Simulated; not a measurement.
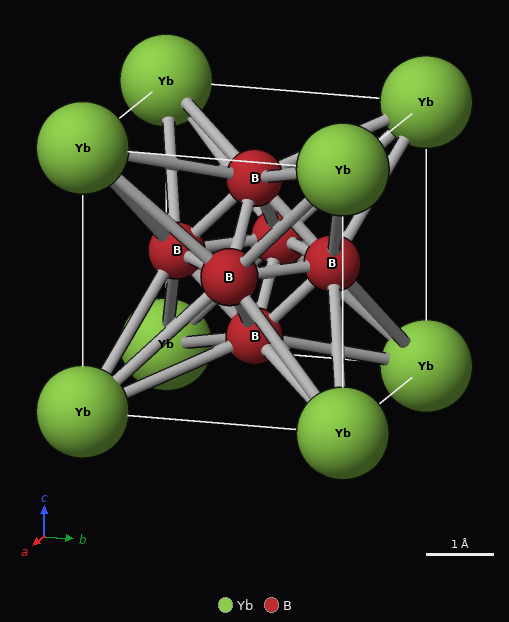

*The input geometry (ball-and-stick view of the cell of the calculation, seen slightly off an axis). An atom can appear more than once, as a periodic image.*

## Run report: YbB6, geometry relaxation (part 1 of 2)

- system: YbB6 (7 atoms in the cell)
- method: DFT, PBEsol, plane waves, PAW, no spin polarisation

The structure was built on a prototype by a generator; it need not be a known phase.

### The input
```yaml
crystal:
  lattice:
    - [4.0989019291, 0.0, 0.0]
    - [0.0, 4.0989019291, 0.0]
    - [0.0, 0.0, 4.0989019291]
  atoms:
    - { symbol: Yb, position: [0.0, 0.0, 0.0] }
    - { symbol: B, position: [0.200208684, 0.5, 0.5] }
    - { symbol: B, position: [0.799791316, 0.5, 0.5] }
    - { symbol: B, position: [0.5, 0.5, 0.200208684] }
    - { symbol: B, position: [0.5, 0.5, 0.799791316] }
    - { symbol: B, position: [0.5, 0.200208684, 0.5] }
    - { symbol: B, position: [0.5, 0.799791316, 0.5] }
basis:
  ecutwfc: 420
  xc_grid: 2
kpoints:
  mp_grid: { grid: [8, 8, 8] }
hamiltonian:
  xc: pbesol
scf:
  occupations: { method: gaussian, width: 0.05 }
  convergence: { dr2_threshold: 1.0e-08 }
  mixing: { algorithm: broyden, beta: 0.3, ndim: 2 }
output:
  forces: true
  eigenvalues: true
  stress: true
relax:
  adjacent_minimum: "off"
  f_tol: 0.005
  max_steps: 80
  cell: { stress_tol: 0.05 }
```

Machine: 8 threads of Arm Neoverse N1, 24 GiB of memory available, shared host.

Launched with:
```bash
dft run input.yaml --threads 8 --pin off --max-ram 14336MiB --backend cpu --events-out ev --progress --plain --runs-dir out
```

### The program's output
```
Warning: relax.cell: scf.convergence.dr2_threshold = 1e-8 eV is looser than the 7e-10 eV advised for a relaxation that steers and ends on the stress (1e-10 eV for each atom of the cell: 7). What an SCF threshold leaves in a stress goes as its square root, and in the free energy as the threshold itself, and one threshold admits the most on a small cell: of the crystals measured, under no hybrid functional and no lock of the moments, on runs that ended without the residual-converged pass, on stresses that held no estimate of that error, the worst erred by over 100 MPa in a component at 1e-7 eV an atom and by under 5 at 1e-10. Set scf.convergence.dr2_threshold to 7e-10 eV or tighter. The threshold is an SCF's pass mark: one that does not reach it within its budget of iterations ends unconverged, or closes short of it on a stop that the run arms, and scf.convergence.dr2_threshold's page says what that costs each kind of run
Engine: dft, aarch64-unknown-linux-gnu
Pseudopotentials: kind: paw
Pseudopotential: Yb, paw, valence charge 24, recommended cutoff 420 eV (normal), Yb.paw
Pseudopotential: B, paw, valence charge 3, recommended cutoff 420 eV (normal), B.paw
Functional definition: PBEsol
  exchange = pbesol_x
  correlation = pbesol_c
Crystal: 7 atoms, lattice volume = 68.866 Å³
Basis set: ecut = 420 eV, 1357 PW (Γ), exchange–correlation on 60×60×60 points (8 copies of the dense FFT grid, shifted against one another)
Bands: 28, of which v1, the nominal top of the filled ones, is band 21 counted from 1 (20 counted from 0)
Symmetry: 48 space group operations
Space group: Pm-3m (ITA 221), of the structure as read, at distance tolerance 4.1e-5 Å
k-points: 35 of 512
Non-local potential: Yb, projectors of the file, l = 0: 3, l = 1: 2, l = 2: 2, l = 3: 3
Non-local potential: B, projectors of the file, l = 0: 2, l = 1: 2, l = 2: 1
PAW form: soft (Blöchl's): semilocal exchange-correlation on the pseudo side does not see the compensation charge
PAW frozen core: Yb, regenerated for the run's functional, and the local potential with it (the file was generated under x = pbe(κ = 0.804, μ = 0.2195149727645171), c = pbe(β = 0.06672455060314922))
PAW frozen core: B, regenerated for the run's functional, and the local potential with it (the file was generated under x = pbe(κ = 0.804, μ = 0.2195149727645171), c = pbe(β = 0.06672455060314922))
PAW one-centre angular grid: Yb, 590 points (default); XC on 64 Gauss nodes
PAW one-centre angular grid: B, 110 points (default); XC on 64 Gauss nodes
Initial density: superposition of atomic densities (neutral atoms: chi_scale 0, normalization atom), corrected by the library's trained network
Initial wavefunctions: pseudopotential atomic-orbital guess
Functional: x = pbesol(κ = 0.804, μ = 0.12345679012345678), c = pbesol(β = 0.046)
SCF iter   1: F=—  HF=-14595.325202 eV  |F-HF|=—  |Δ(HF+E_count)|=         —  Δρ=1.19e-2  dr2=1.25e-1  ethr=1.77e-3  ⟨swp⟩=6.5  Hψ=4485  notcnv=0  defer=4
preconditioner: auto → Kerker (q_TF=auto, 2.512 Å⁻¹)  [metal: Δε(μ)=0.045 eV  Ē_g=11.023 eV  σ=0.050 eV  W_gap=0.44  n_scr=18 (ndim 2)  ℏωp=28.3 eV  f_vac=0.000  D(μ)=1.42/eV (n_scr^D=6)]
SCF iter   2: F=—  HF=-14595.328055 eV  |F-HF|=—  |Δ(HF+E_count)|=   2.85e-3  Δρ=1.11e-2  dr2=6.31e-2  ethr=2.98e-4  ⟨swp⟩=2.7  Hψ=1992  notcnv=0  defer=64  κ⁻¹=1.0e0(r=1)
preconditioner: auto → Resta (q_TF=auto, 2.512 Å⁻¹)  ε∞=7.7  [insulator: Δε(μ)=0.114 eV  Ē_g=10.912 eV  σ=0.050 eV  W_gap=0.73  n_scr=18 (ndim 2)  ℏωp=28.3 eV  f_vac=0.000  D(μ)=2.02/eV (n_scr^D=18)  ε∞_Penn≈7.7]
SCF iter   3: F=—  HF=-14595.314093 eV  |F-HF|=—  |Δ(HF+E_count)|=   1.40e-2  Δρ=7.90e-3  dr2=5.71e-2  ethr=1.50e-4  ⟨swp⟩=2.3  Hψ=1503  notcnv=0  defer=64  κ⁻¹=2.7e-3(r=2)
SCF iter   4: F=—  HF=-14595.305170 eV  |F-HF|=—  |Δ(HF+E_count)|=   8.92e-3  Δρ=7.16e-4  dr2=4.08e-4  ethr=1.36e-4  ⟨swp⟩=2.0  Hψ=1424  notcnv=0  defer=64  κ⁻¹=3.9e-2(r=2)
SCF iter   5: F=—  HF=-14595.305664 eV  |F-HF|=—  |Δ(HF+E_count)|=   4.94e-4  Δρ=2.40e-3  dr2=2.75e-3  ethr=9.72e-7  ⟨swp⟩=2.0  Hψ=1656  notcnv=0  defer=64  κ⁻¹=8.3e-3(r=2)
SCF iter   6: F=—  HF=-14595.305651 eV  |F-HF|=—  |Δ(HF+E_count)|=   1.30e-5  Δρ=2.09e-3  dr2=2.01e-3  ethr=9.72e-7  ⟨swp⟩=1.0  Hψ=916  notcnv=0  defer=64  κ⁻¹=8.4e-4(r=2)
SCF iter   7: F=—  HF=-14595.305732 eV  |F-HF|=—  |Δ(HF+E_count)|=   8.09e-5  Δρ=1.15e-3  dr2=5.62e-4  ethr=9.72e-7  ⟨swp⟩=2.3  Hψ=1348  notcnv=0  defer=64  κ⁻¹=6.6e-4(r=2)
SCF iter   8: F=—  HF=-14595.305813 eV  |F-HF|=—  |Δ(HF+E_count)|=   8.12e-5  Δρ=4.43e-4  dr2=1.82e-4  ethr=9.72e-7  ⟨swp⟩=2.1  Hψ=1603  notcnv=0  defer=64  κ⁻¹=9.4e-3(r=2)
SCF iter   9: F=—  HF=-14595.305793 eV  |F-HF|=—  |Δ(HF+E_count)|=   2.04e-5  Δρ=1.80e-4  dr2=2.14e-5  ethr=4.34e-7  ⟨swp⟩=2.0  Hψ=1416  notcnv=0  defer=64  κ⁻¹=4.3e-2(r=2)
SCF iter  10: F=—  HF=-14595.305783 eV  |F-HF|=—  |Δ(HF+E_count)|=   9.53e-6  Δρ=1.19e-4  dr2=5.26e-6  ethr=5.10e-8  ⟨swp⟩=2.0  Hψ=1218  notcnv=0  defer=64  κ⁻¹=2.6e-2(r=2)
SCF iter  11: F=—  HF=-14595.305785 eV  |F-HF|=—  |Δ(HF+E_count)|=   1.66e-6  Δρ=7.11e-5  dr2=1.81e-6  ethr=1.25e-8  ⟨swp⟩=2.2  Hψ=1472  notcnv=0  defer=64  κ⁻¹=1.3e-3(r=2)
SCF iter  12: F=—  HF=-14595.305786 eV  |F-HF|=—  |Δ(HF+E_count)|=   1.35e-6  Δρ=3.35e-5  dr2=4.79e-7  ethr=4.31e-9  ⟨swp⟩=2.0  Hψ=1525  notcnv=0  defer=64  κ⁻¹=5.0e-3(r=2)
SCF iter  13: F=—  HF=-14595.305786 eV  |F-HF|=—  |Δ(HF+E_count)|=   1.65e-7  Δρ=1.74e-5  dr2=1.36e-7  ethr=1.14e-9  ⟨swp⟩=2.0  Hψ=1652  notcnv=0  defer=64  κ⁻¹=1.9e-2(r=2)
SCF iter  14: F=—  HF=-14595.305786 eV  |F-HF|=—  |Δ(HF+E_count)|=   6.57e-8  Δρ=2.61e-5  dr2=3.28e-7  ethr=3.24e-10  ⟨swp⟩=2.0  Hψ=1653  notcnv=0  defer=64  κ⁻¹=3.6e-2(r=2)
SCF iter  15: F=—  HF=-14595.305786 eV  |F-HF|=—  |Δ(HF+E_count)|=   5.96e-8  Δρ=6.34e-6  dr2=1.35e-8  ethr=3.24e-10  ⟨swp⟩=2.0  Hψ=1652  notcnv=0  defer=64  κ⁻¹=5.6e-2(r=2)
SCF iter  16: F=-14595.305786 eV  HF=-14595.305786 eV  |F-HF|=3.24e-10  |Δ(HF+E_count)|=   8.82e-9  Δρ=2.85e-6  dr2=3.41e-9  ethr=2.38e-11  ⟨swp⟩=10.1  Hψ=4344  notcnv=0
SCF 1 converged in 16 iterations: F = -14595.305786 eV  dr2 = 3.41e-9
  greatest PAW one-centre occupation: 0.996 electrons in one spin orbital (limit 2), on the Yb atom at site 0 (counted from 0), in its partial waves of l = 0
relax step   1: F+E_penalty+E_count = -14595.30578632 eV  Δ(F+E_penalty+E_count) = +0.000e0 eV  max|allowed force component| = 8.707e-4 eV/Å  Δτ_max = 0.0000 Å  P = -0.232 GPa  Ω = 68.866 Å³  (16 SCF iters, accepted)
Crystal: 7 atoms, lattice volume = 68.803 Å³
Initial density: handed on by an earlier stage of this run
Initial wavefunctions: those handed on with the density
iter 1 solved again at ethr=3.68e-7 eV; its pass at ethr=3.10e-3 eV (dr2=1.54e-4 eV) is discarded
SCF iter   1: F=—  HF=-14595.305974 eV  |F-HF|=—  |Δ(HF+E_count)|=         —  Δρ=4.02e-4  dr2=1.41e-4  ethr=3.68e-7  ⟨swp⟩=2.0  Hψ=4480  notcnv=0
preconditioner: auto → Resta (q_TF=auto, 2.513 Å⁻¹)  ε∞=7.6  [insulator: Δε(μ)=0.120 eV  Ē_g=10.993 eV  σ=0.050 eV  W_gap=0.59  n_scr=18 (ndim 2)  ℏωp=28.3 eV  f_vac=0.000  D(μ)=1.78/eV (n_scr^D=6)  ε∞_Penn≈7.6]
SCF iter   2: F=—  HF=-14595.305982 eV  |F-HF|=—  |Δ(HF+E_count)|=   7.95e-6  Δρ=4.72e-4  dr2=1.20e-4  ethr=3.35e-7  ⟨swp⟩=2.0  Hψ=1228  notcnv=0  κ⁻¹=1.0e0(r=1)
SCF iter   3: F=—  HF=-14595.305960 eV  |F-HF|=—  |Δ(HF+E_count)|=   2.19e-5  Δρ=2.10e-4  dr2=4.13e-5  ethr=2.86e-7  ⟨swp⟩=2.0  Hψ=1227  notcnv=0  κ⁻¹=2.4e-3(r=2)
SCF iter   4: F=—  HF=-14595.305955 eV  |F-HF|=—  |Δ(HF+E_count)|=   5.43e-6  Δρ=7.93e-5  dr2=3.55e-6  ethr=9.83e-8  ⟨swp⟩=2.7  Hψ=1545  notcnv=0  κ⁻¹=2.7e-2(r=2)
SCF iter   5: F=—  HF=-14595.305954 eV  |F-HF|=—  |Δ(HF+E_count)|=   6.99e-7  Δρ=5.87e-5  dr2=1.98e-6  ethr=8.45e-9  ⟨swp⟩=1.1  Hψ=987  notcnv=0  κ⁻¹=6.3e-4(r=2)
SCF iter   6: F=—  HF=-14595.305954 eV  |F-HF|=—  |Δ(HF+E_count)|=   5.37e-8  Δρ=2.61e-5  dr2=4.73e-7  ethr=4.72e-9  ⟨swp⟩=1.0  Hψ=981  notcnv=0  κ⁻¹=5.7e-3(r=2)
SCF iter   7: F=—  HF=-14595.305954 eV  |F-HF|=—  |Δ(HF+E_count)|=   2.22e-8  Δρ=2.23e-5  dr2=3.60e-7  ethr=1.13e-9  ⟨swp⟩=1.2  Hψ=988  notcnv=0  κ⁻¹=3.5e-4(r=2)
SCF iter   8: F=—  HF=-14595.305954 eV  |F-HF|=—  |Δ(HF+E_count)|=   8.47e-8  Δρ=4.12e-5  dr2=8.99e-7  ethr=8.57e-10  ⟨swp⟩=2.0  Hψ=1716  notcnv=0  κ⁻¹=1.7e-4(r=2)
SCF iter   9: F=—  HF=-14595.305954 eV  |F-HF|=—  |Δ(HF+E_count)|=   8.63e-8  Δρ=1.67e-5  dr2=1.95e-7  ethr=8.57e-10  ⟨swp⟩=2.0  Hψ=1681  notcnv=0  κ⁻¹=1.8e-4(r=2)
SCF iter  10: F=—  HF=-14595.305954 eV  |F-HF|=—  |Δ(HF+E_count)|=   1.90e-8  Δρ=4.57e-6  dr2=1.26e-8  ethr=4.65e-10  ⟨swp⟩=2.3  Hψ=1695  notcnv=0  κ⁻¹=1.9e-3(r=2)
SCF iter  11: F=-14595.305954 eV  HF=-14595.305954 eV  |F-HF|=5.01e-9  |Δ(HF+E_count)|=  9.91e-10  Δρ=2.81e-6  dr2=4.66e-9  ethr=2.38e-11  ⟨swp⟩=4.0  Hψ=3258  notcnv=0
SCF 2 converged in 11 iterations: F = -14595.305954 eV  dr2 = 4.66e-9
relax step   2: F+E_penalty+E_count = -14595.30595376 eV  Δ(F+E_penalty+E_count) = -1.674e-4 eV  max|allowed force component| = 4.565e-3 eV/Å  Δτ_max = 0.0001 Å  P = -0.089 GPa  Ω = 68.803 Å³  energy of the carried Pulay correction = +1.065e-4 eV  (11 SCF iters, accepted)
Crystal: 7 atoms, lattice volume = 68.767 Å³
iter 1 solved again at ethr=1.26e-7 eV; its pass at ethr=3.10e-3 eV (dr2=5.28e-5 eV) is discarded
SCF iter   1: F=—  HF=-14595.306034 eV  |F-HF|=—  |Δ(HF+E_count)|=         —  Δρ=2.25e-4  dr2=4.88e-5  ethr=1.26e-7  ⟨swp⟩=2.0  Hψ=4444  notcnv=0
preconditioner: auto → Resta (q_TF=auto, 2.513 Å⁻¹)  ε∞=7.6  [insulator: Δε(μ)=0.120 eV  Ē_g=10.996 eV  σ=0.050 eV  W_gap=0.59  n_scr=18 (ndim 2)  ℏωp=28.3 eV  f_vac=0.000  D(μ)=1.77/eV (n_scr^D=6)  ε∞_Penn≈7.6]
SCF iter   2: F=—  HF=-14595.306036 eV  |F-HF|=—  |Δ(HF+E_count)|=   2.25e-6  Δρ=2.65e-4  dr2=3.83e-5  ethr=1.16e-7  ⟨swp⟩=2.0  Hψ=1228  notcnv=0  κ⁻¹=1.0e0(r=1)
SCF iter   3: F=—  HF=-14595.306029 eV  |F-HF|=—  |Δ(HF+E_count)|=   6.98e-6  Δρ=1.26e-4  dr2=1.59e-5  ethr=9.11e-8  ⟨swp⟩=2.0  Hψ=1227  notcnv=0  κ⁻¹=3.9e-3(r=2)
SCF iter   4: F=—  HF=-14595.306025 eV  |F-HF|=—  |Δ(HF+E_count)|=   4.04e-6  Δρ=4.49e-5  dr2=1.13e-6  ethr=3.78e-8  ⟨swp⟩=2.7  Hψ=1545  notcnv=0  κ⁻¹=3.7e-2(r=2)
SCF iter   5: F=—  HF=-14595.306025 eV  |F-HF|=—  |Δ(HF+E_count)|=   9.11e-8  Δρ=3.26e-5  dr2=6.08e-7  ethr=2.69e-9  ⟨swp⟩=1.1  Hψ=1012  notcnv=0  κ⁻¹=6.4e-4(r=2)
SCF iter   6: F=—  HF=-14595.306025 eV  |F-HF|=—  |Δ(HF+E_count)|=   1.48e-8  Δρ=1.51e-5  dr2=1.56e-7  ethr=1.45e-9  ⟨swp⟩=1.1  Hψ=982  notcnv=0  κ⁻¹=1.1e-2(r=2)
SCF iter   7: F=—  HF=-14595.306025 eV  |F-HF|=—  |Δ(HF+E_count)|=   1.97e-8  Δρ=7.43e-6  dr2=4.39e-8  ethr=3.72e-10  ⟨swp⟩=1.2  Hψ=988  notcnv=0  κ⁻¹=9.9e-3(r=2)
SCF iter   8: F=—  HF=-14595.306025 eV  |F-HF|=—  |Δ(HF+E_count)|=   3.25e-9  Δρ=5.39e-6  dr2=1.50e-8  ethr=1.04e-10  ⟨swp⟩=2.0  Hψ=1715  notcnv=0  κ⁻¹=6.1e-3(r=2)
SCF iter   9: F=-14595.306025 eV  HF=-14595.306025 eV  |F-HF|=1.48e-9  |Δ(HF+E_count)|=  3.86e-10  Δρ=1.16e-6  dr2=7.02e-10  ethr=2.38e-11  ⟨swp⟩=4.4  Hψ=3412  notcnv=0
SCF 3 converged in 9 iterations: F = -14595.306025 eV  dr2 = 7.02e-10
relax step   3: F+E_penalty+E_count = -14595.30602471 eV  Δ(F+E_penalty+E_count) = -7.095e-5 eV  max|allowed force component| = 1.771e-3 eV/Å  Δτ_max = 0.0000 Å  P = -0.002 GPa  Ω = 68.767 Å³  energy of the carried Pulay correction = +1.671e-4 eV  (9 SCF iters, accepted)
Initial wavefunctions: pseudopotential atomic-orbital guess (no wavefunctions were taken with the density)
iter 1 solved again at ethr=1.20e-7 eV; its pass at ethr=3.10e-3 eV (dr2=5.04e-5 eV) is discarded
SCF iter   1: F=—  HF=-14595.305777 eV  |F-HF|=—  |Δ(HF+E_count)|=         —  Δρ=6.73e-6  dr2=6.26e-9  ethr=1.20e-7  ⟨swp⟩=4.3  Hψ=7527  notcnv=0
eigensolver tolerance schedule: the retry pair's looser diagonalisation over-reported the residual by 8055.75 of it (diagonalisation noise at 0.45 of the residual, at the tolerance the schedule requests for it); recorded, not acted on — ethr = c·dr2/N_el stays at c = 1.0e-1
preconditioner: auto → Resta (q_TF=auto, 2.513 Å⁻¹)  ε∞=7.6  [insulator: Δε(μ)=0.121 eV  Ē_g=10.997 eV  σ=0.050 eV  W_gap=0.59  n_scr=18 (ndim 2)  ℏωp=28.3 eV  f_vac=0.000  D(μ)=1.77/eV (n_scr^D=6)  ε∞_Penn≈7.6]
SCF iter   2: F=—  HF=-14595.305778 eV  |F-HF|=—  |Δ(HF+E_count)|=   1.14e-6  Δρ=1.68e-5  dr2=1.52e-7  ethr=1.49e-11  ⟨swp⟩=3.3  Hψ=2499  notcnv=0  κ⁻¹=1.0e0(r=1)
SCF iter   3: F=—  HF=-14595.305778 eV  |F-HF|=—  |Δ(HF+E_count)|=   9.21e-9  Δρ=1.24e-5  dr2=7.83e-8  ethr=1.49e-11  ⟨swp⟩=2.0  Hψ=1226  notcnv=0  κ⁻¹=1.9e-4(r=2)
SCF iter   4: F=-14595.305778 eV  HF=-14595.305778 eV  |F-HF|=5.37e-9  |Δ(HF+E_count)|=   2.22e-9  Δρ=2.02e-6  dr2=1.38e-9  ethr=1.49e-11  ⟨swp⟩=3.8  Hψ=4541  notcnv=0
SCF 4 converged in 4 iterations: F = -14595.305778 eV  dr2 = 1.38e-9
relax step   4: F+E_penalty+E_count = -14595.30577800 eV  Δ(F+E_penalty+E_count) = +2.467e-4 eV  max|allowed force component| = 1.653e-3 eV/Å  Δτ_max = 0.0000 Å  P = -0.005 GPa  Ω = 68.767 Å³  stress off target by 5.43e-3 GPa  SCF on the basis re-selected at this cell (its energy is not comparable with the rows above)  (4 SCF iters)
```

The run behind this (7 atoms in its input) took 5.8 s of wall time on 8 threads of Arm Neoverse N1. The machine was shared with other jobs. The program was a development build.
